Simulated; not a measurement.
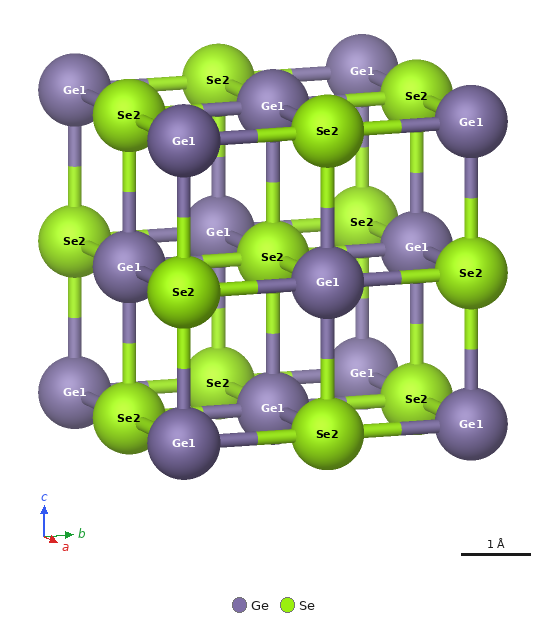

Fig. 1: The structure as given in the input (ball-and-stick view of the cell 4 times as large as that of the calculation, set on its symmetry axes, seen slightly off an axis; atoms are numbered from 1 in the order of the input). An atom can appear more than once, as a periodic image.

Single-point calculation, with input and output: GeSe

GeSe (Fm-3m, 2 atoms in the cell), computed with DFT, PBE, PAW with the program's default frozen-core files, scalar-relativistic, no spin polarisation.

Its volume is 0.49 times that of the source entry. It belongs to a series of runs on one base structure; here: volume scaled by 0.49, to set the pressure. Figures and captions count atoms from 1; the log counts them from 0 in places.

### The program's output
```
Engine: dft, aarch64-unknown-linux-gnu
Pseudopotentials: kind: paw
Pseudopotential: Ge, paw, valence charge 14, recommended cutoff 420 eV (normal), Ge.paw
Pseudopotential: Se, paw, valence charge 16, recommended cutoff 420 eV (normal), Se.paw
Functional definition: PBE
  parameter kappa = 0.804
  parameter beta = 0.06672455060314922
  exchange = pbe_x(kappa = kappa, mu = beta*pi^2/3)
  correlation = pbe_c(beta = beta)
Crystal: 2 atoms, lattice volume = 22.245 Å³
Basis set: ecut = 420 eV, 411 PW (Γ), exchange–correlation on 48×48×48 points (8 copies of the dense FFT grid, shifted against one another)
Bands: 19, of which v1, the nominal top of the filled ones, is band 15 counted from 1 (14 counted from 0)
Symmetry: 48 space group operations
Space group: Fm-3m (ITA 225), of the structure as read, at distance tolerance 2.8e-5 Å
k-points: 165 of 4913
Non-local potential: Ge, projectors of the file, l = 0: 2, l = 1: 2, l = 2: 3, l = 3: 1
Non-local potential: Se, projectors of the file, l = 0: 2, l = 1: 2, l = 2: 3, l = 3: 1
PAW form: soft (Blöchl's): semilocal exchange-correlation on the pseudo side does not see the compensation charge
PAW one-centre angular grid: Ge, 590 points (default); XC on 64 Gauss nodes
PAW one-centre angular grid: Se, 590 points (default); XC on 64 Gauss nodes
Initial density: superposition of atomic densities (neutral atoms: chi_scale 0, normalization atom), corrected by the library's trained network
Initial wavefunctions: pseudopotential atomic-orbital guess
Functional: x = pbe(κ = 0.804, μ = 0.2195149727645171), c = pbe(β = 0.06672455060314922)
SCF iter   1: F=—  HF=-9757.574687 eV  |F-HF|=—  |Δ(HF+E_count)|=         —  Δρ=7.16e-3  dr2=6.27e-3  ethr=1.77e-3  ⟨swp⟩=5.2  Hψ=14981  notcnv=0
preconditioner: auto → Kerker (q_TF=auto, 2.868 Å⁻¹)  [metal: Δε(μ)=0.045 eV  Ē_g=23.610 eV  σ=0.050 eV  W_gap=0.22  n_scr=14 (ndim 8)  ℏωp=35.2 eV  f_vac=0.000  D(μ)=0.60/eV (n_scr^D=0)]
SCF iter   2: F=—  HF=-9757.572997 eV  |F-HF|=—  |Δ(HF+E_count)|=   1.69e-3  Δρ=4.10e-3  dr2=1.98e-3  ethr=2.09e-5  ⟨swp⟩=2.5  Hψ=6383  notcnv=0
SCF iter   3: F=—  HF=-9757.572963 eV  |F-HF|=—  |Δ(HF+E_count)|=   3.46e-5  Δρ=1.57e-3  dr2=3.46e-4  ethr=6.59e-6  ⟨swp⟩=2.9  Hψ=5837  notcnv=0
SCF iter   4: F=—  HF=-9757.572916 eV  |F-HF|=—  |Δ(HF+E_count)|=   4.61e-5  Δρ=3.30e-4  dr2=1.69e-5  ethr=1.15e-6  ⟨swp⟩=2.0  Hψ=4734  notcnv=0
SCF iter   5: F=—  HF=-9757.572910 eV  |F-HF|=—  |Δ(HF+E_count)|=   5.94e-6  Δρ=1.54e-4  dr2=2.79e-6  ethr=5.65e-8  ⟨swp⟩=2.0  Hψ=5552  notcnv=0
SCF iter   6: F=—  HF=-9757.572909 eV  |F-HF|=—  |Δ(HF+E_count)|=   1.40e-6  Δρ=2.45e-5  dr2=5.83e-8  ethr=3.33e-10  ⟨swp⟩=4.5  Hψ=17210  notcnv=0
SCF iter   7: F=-9757.572909 eV  HF=-9757.572909 eV  |F-HF|=1.55e-8  |Δ(HF+E_count)|=   2.02e-8  Δρ=7.10e-6  dr2=1.01e-8  ethr=1.94e-10  ⟨swp⟩=5.0  Hψ=13836  notcnv=0
SCF 1 converged in 7 iterations: F = -9757.572909 eV  dr2 = 1.01e-8
  greatest PAW one-centre occupation: 1.000 electrons in one spin orbital (limit 2), on the Se atom at site 1 (counted from 0), in its partial waves of l = 2
```

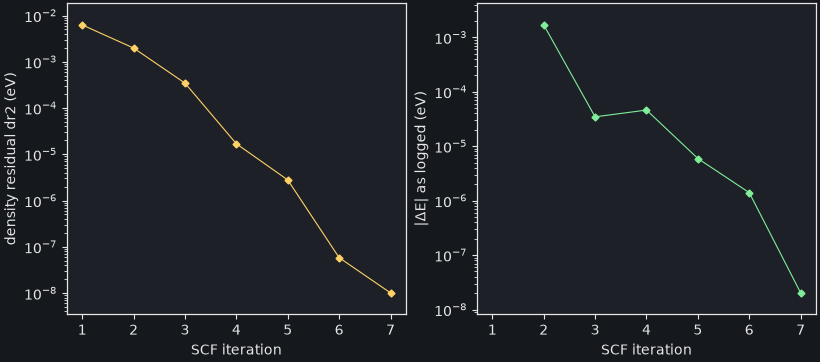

Fig. 2: Convergence of the self-consistent field: density residual dr2 and size of the energy change against the SCF iteration. The residual falls at every step.

```
SCF converged after 7 iterations
Free energy (F): -9757.572909 eV
Harris-Foulkes:  -9757.572909 eV  (|F-HF|=1.55e-8)
Internal energy: -9757.567900 eV  (E = F + TS)
E sigma→0 (E₀):  -9757.570404 eV
Entropy (-TS):   -0.005010 eV (-2.505 meV/atom)
Fermi energy:    24.233914 eV
--- Per-component energies (eV) ---
  E_band       = -139.645282
  E_kinetic    = 260.084821
  E_local      = -3229.054466  (includes V_loc(G=0)·N_el)
  E_nonlocal   = -172.783636
  E_hartree    = 1636.266145
  E_xc         = -192.919418
  E_vxc        = -180.285524  (∫ρ·V_xc dr)
  E_paw        = -3929.732798  (= ΣΔE_a)
  E_vpaw       = -90.132239  (= ΣTr[D̂ρ^β])
  E_aug_tail   = -0.000278  (compensation charges beyond the density's cutoff)
  E_ewald      = -4129.428269
  E_smearing   = -0.005010  (= −TS)
  E_closure    = -0.000000  (closes the sum)
  Σ components = -9757.572909   (vs F -9757.572909, Δ=0.00e0)
--- Forces (eV/Å), atoms counted from 1 ---
  atom   1  Ge    -0.00000000     0.00000000     0.00000000
  atom   2  Se     0.00000000    -0.00000000     0.00000000
  max |Σ_I F_I| component: 1.56e-29 eV/Å
--- Stress (GPa, compression-positive) ---
      180.421350      -0.000000       0.000000
        0.000000     180.421350      -0.000000
        0.000000      -0.000000     180.421350
  P = ⅓ Tr σ = 180.4214 GPa (1804.214 kbar)
--- Band table (eV; the first three rows and the last of 165) ---
  k-point 0: bands = ["-26.3501", "-26.3501", "-26.3311", "-26.3311", "-26.3311", "-2.1001", "-2.1001", "-2.0597", "-2.0597", "-2.0597", "1.2886", "19.9532", "19.9532", "19.9532", "24.7294", "28.5434", "28.5434", "28.5434", "31.0516"]
  k-point 1: bands = ["-26.3500", "-26.3500", "-26.3310", "-26.3309", "-26.3309", "-2.1020", "-2.1020", "-2.0600", "-2.0580", "-2.0580", "1.3633", "19.2733", "19.9380", "19.9380", "25.1641", "28.3518", "28.6632", "28.6632", "30.2436"]
  k-point 2: bands = ["-26.3498", "-26.3498", "-26.3308", "-26.3303", "-26.3303", "-2.1083", "-2.1083", "-2.0613", "-2.0525", "-2.0525", "1.5872", "17.7865", "19.9021", "19.9021", "25.6846", "28.4063", "28.5151", "28.5151", "29.5240"]
  k-point 164: bands = ["-26.3525", "-26.3461", "-26.3279", "-26.3264", "-26.3194", "-2.3036", "-2.1202", "-2.0496", "-2.0355", "-1.9616", "7.6473", "11.6099", "12.7681", "12.8498", "24.1365", "26.1089", "28.8446", "30.1707", "37.3292"]
```

This output came from the following input.

### Input
```yaml
crystal:
  lattice:
    - [0.0, 2.2322174451, 2.2322174451]
    - [2.2322174451, 0.0, 2.2322174451]
    - [2.2322174451, 2.2322174451, 0.0]
  atoms:
    - { symbol: Ge, position: [0.0, 0.0, 0.0] }
    - { symbol: Se, position: [0.5, 0.5, 0.5] }
kpoints:
  mp_grid: { grid: [17, 17, 17] }
scf:
  occupations: { method: fermi_dirac, width: 0.05 }
hamiltonian:
  xc: pbe
  pseudopotentials: { kind: paw }
output:
  forces: true
  stress: true
  eigenvalues: true
```

Command:
```bash
dft run input.yaml --threads 1 --pin off --max-ram 3584MiB --backend cpu --events-out ev --progress --plain --runs-dir out
```

### Results in brief

- outcome: converged
- space group (tolerance 0.01 Å): Fm-3m (225)
- electrons treated: 30
- free energy: −9757.5729 eV
- Fermi energy: 24.234 eV
- pressure: 180.42 GPa
- largest force (length of the vector): under 0.001 eV/Å
- hardware: 1 thread of Arm Neoverse V2, 112 GiB of memory available, shared host
- wall time: 4.3 s
- peak memory: 0.35 GiB

### Notes

The cell is under a pressure of 180 GPa at this level, so it is not at its equilibrium volume.
